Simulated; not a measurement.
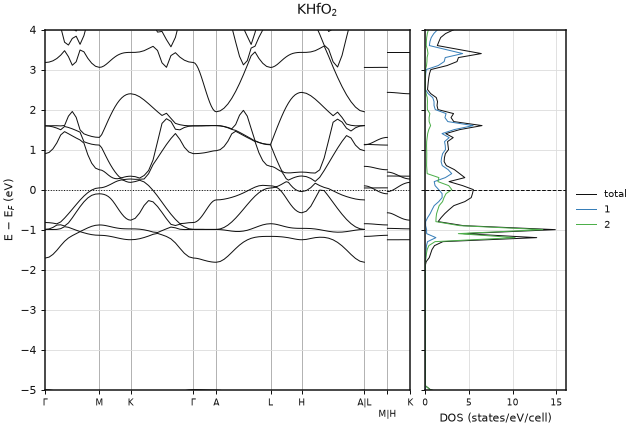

Band structure and density of states. Energies are counted from the Fermi level. The partial curves are projected on Löwdin-orthogonalised atomic shells.

The material is KHfO2, space group P-6m2 (No. 187), 4 atoms in the cell.

Computed with an electronic-structure code: DFT PBE, scalar-relativistic, plane waves, PAW, no spin polarisation, 12×12×6 k mesh, 420 eV cutoff, Gaussian smearing of 0.1 eV.

**Assign each number in the legend. The candidates: Hf 5d, O 2p.**

1 is Hf 5d; 2 is O 2p.

**Metal, semiconductor or insulator?**

A metal: bands cross the Fermi level along this path.

The structure is an invented one, so it need not be a known or stable phase. The electron count is odd and the run has no spin polarisation, so a magnetic state may lie lower. Spin-orbit coupling is left out, which matters for Hf.

Run time: the PBE single point behind this (4 atoms in its input) took 2 min of wall time on one thread of Intel Xeon Platinum 8259CL (Skylake/Cascade Lake), with a peak memory of 0.6 GiB. The host was shared with other jobs. The program was a development build.
